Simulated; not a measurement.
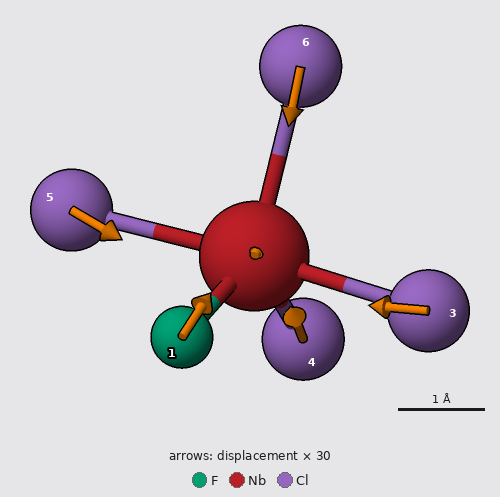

A relaxation of NbCl₄F. The starting structure is drawn; orange arrows show the displacements, 30 times their true length. The two geometries are superimposed by the best rigid fit.

A ball-and-stick model, seen at a tilt.

The start comes from PBE-D4/def2-SVP.

Method: RKS PBE0-D4/def2-TZVP.

The input:
```yaml
crystal:
  periodic: [false, false, false]
  atoms:
    - {symbol: F, position_ang: [-0.854850, 0.125658, -1.718260]}
    - {symbol: Nb, position_ang: [-0.021815, -0.006518, -0.064196]}
    - {symbol: Cl, position_ang: [-2.077538, -0.712409, 0.792678]}
    - {symbol: Cl, position_ang: [0.999438, -1.925688, 0.637747]}
    - {symbol: Cl, position_ang: [1.934011, 0.724719, -1.112093]}
    - {symbol: Cl, position_ang: [0.062954, 1.730238, 1.418024]}
basis:
  gaussian: {orbitals: def2-TZVP}
hamiltonian: {xc: pbe0, dispersion: d4}
relax: {f_tol: 0.005, max_steps: 150}
```

Command:
```bash
dft run in.yaml --threads 4 --pin off --events-out ev --progress --plain --max-ram 11315MiB
```

What did the optimiser do to the structure, and how much energy did it gain?

Answer. The atom that moves furthest after the best rigid fit is F1 (0.026 Å). Largest moves by element: F 0.026 Å, Cl 0.026 Å, Nb 0.005 Å. Some distances before and after: Nb2–Cl4 2.284 → 2.257 Å, Nb2–Cl3 2.336 → 2.312 Å, F1–Nb2 1.857 → 1.836 Å. The energy falls by 3.37 kJ/mol in 4 geometry steps. Largest force component: 0.63 eV/Å at the start, 0.00013 eV/Å at the end.

Run time: the PBE0-D4/def2-TZVP relaxation behind this (6 atoms in its input) took 38 s on 4 threads of Arm Neoverse V1. The host was shared, so the time is rough. The program was a development build.
